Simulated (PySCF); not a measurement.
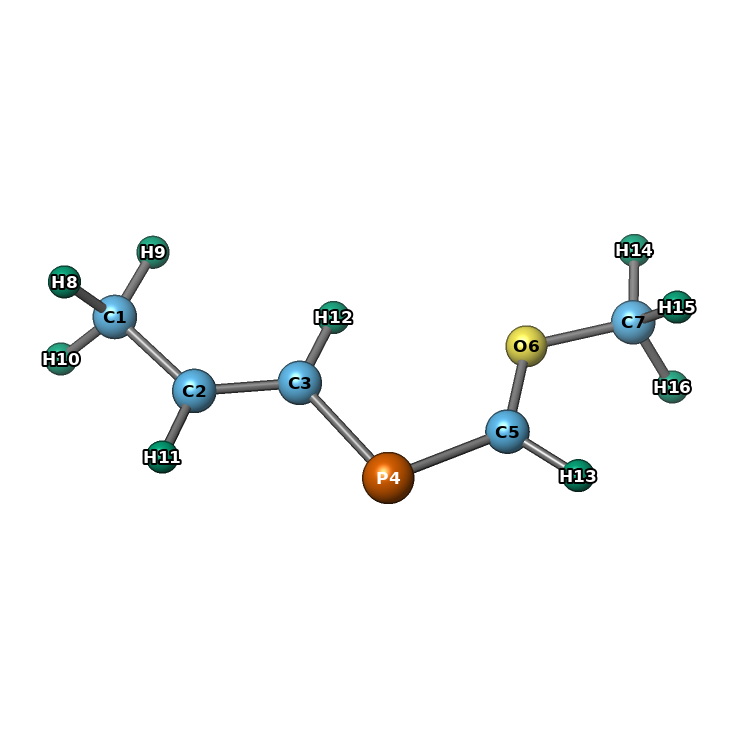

The computed structure is the end point of a PBE0-D3(BJ)/def2-SVP optimisation. No frequency run is at hand to confirm it as a minimum. Electric field gradients from the ground-state density, PBE0/pcSseg-1 in acetonitrile (IEF-PCM) (PySCF 2.14.0), non-relativistic apart from any core potentials.

Give the largest field-gradient component, the quadrupole coupling constant and the asymmetry for 17O at O6 (Q = −25.6 mb), 2H at H8 (Q = 2.86 mb), 2H at H9 (Q = 2.86 mb), 2H at H10 (Q = 2.86 mb), 2H at H11 (Q = 2.86 mb).

```
atom  V_zz (a.u.)  e²qQ/h (MHz)     η
  O6        1.813        −10.91  0.49
  H8        0.286         0.192  0.03
  H9        0.292         0.196  0.03
 H10        0.287         0.193  0.03
 H11        0.290         0.195  0.07
```

Run time: the PBE0/pcSseg-1 NMR shielding run behind this (16 atoms in its input) took 23 s of wall time on one thread of Arm Neoverse V1, with a peak memory of 1 GiB. The host was shared with other jobs, which can slow a run.
